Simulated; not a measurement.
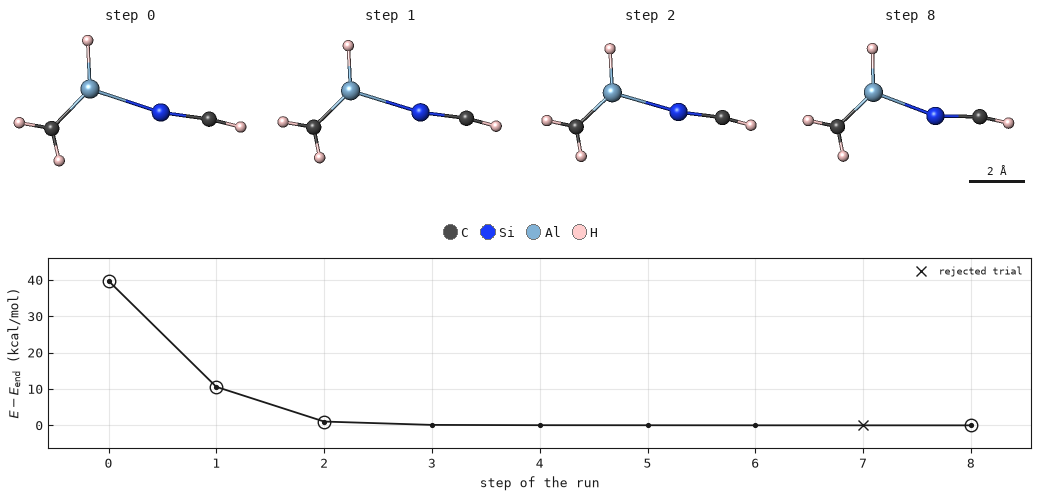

Frames of a relaxation of C2H4AlSi (charge −1), marked on the history of the run. A ball-and-stick model, seen face on.



Method: RKS PBE-D4/def2-SVPD. Settings: force threshold 0.03 eV/Å; at most 250 steps.

**What happens along the run?**

Over 7 accepted moves (8 points after the start) the energy falls by 39.8 kcal/mol. Largest force component: 3.3 eV/Å at the start, 0.012 eV/Å at the end. The line search rejected the trial step at point 7 of the run, counted from 0. An H atom moves most after the best rigid fit: 0.47 Å. Largest moves by element: H 0.47 Å, C 0.36 Å, Si 0.24 Å, Al 0.18 Å. Some distances before and after: Al–Si 2.760 → 2.453 Å, Al–C 2.041 → 1.845 Å, Al–H 1.794 → 1.615 Å, C–Si 1.807 → 1.644 Å. Bond angles that change, for instance: C–Si–Al 169.6° → 160.2°, Si–C–H 174.0° → 168.6°. From step 0 to 1: an H atom moves most (0.19 Å), energy −29.2 kcal/mol. From step 1 to 2: an H atom moves most (0.19 Å), energy −9.55 kcal/mol. From step 2 to 8: the Si atom moves most (0.19 Å), energy −1.05 kcal/mol.

| step | E − E(0), kcal/mol | largest force component, eV/Å | note |
| --- | --- | --- | --- |
| 0 | 0.00 | 3.2521 |  |
| 1 | -29.17 | 1.5212 |  |
| 2 | -38.72 | 0.5492 |  |
| 3 | -39.64 | 0.1388 |  |
| 4 | -39.72 | 0.0451 |  |
| 5 | -39.73 | 0.0678 |  |
| 6 | -39.75 | 0.0421 |  |
| 7 | -39.75 | 0.0425 | rejected |
| 8 | -39.76 | 0.0117 |  |

Run time: the run behind this (8 atoms in its input) took 20 s of wall time on 2 threads of Arm Neoverse V1. Command: `dft run in.yaml --threads 2 --pin off --events-out ev --progress --plain --max-ram 4352MiB`. The host was shared, and the program was a development build.
